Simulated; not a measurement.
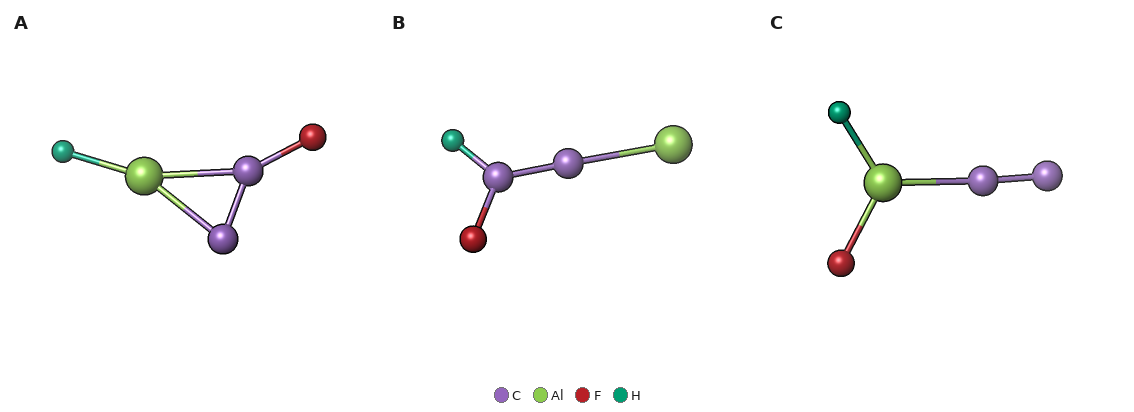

3 stationary structures of one formula. Charge 0, doublet. Geometries: PBE0-D4/def2-TZVP. Electronic energies: ωB97M-V/def2-TZVPP, without zero-point energy. No frequency run is at hand to confirm each as a minimum.

Question: Rank them by energy, lowest first.

Answer: C is lowest (Cs); B lies 52.4 kJ/mol above it (Cs), A lies 142.3 kJ/mol above it (Cs).

Cost: 3 timed runs behind this (wB97M-V/def2-TZVPP; inputs of 5 atoms) took 13 to 34 s of wall time each, on 2 threads of Arm Neoverse V1. The hosts were shared, and the program was a development build.
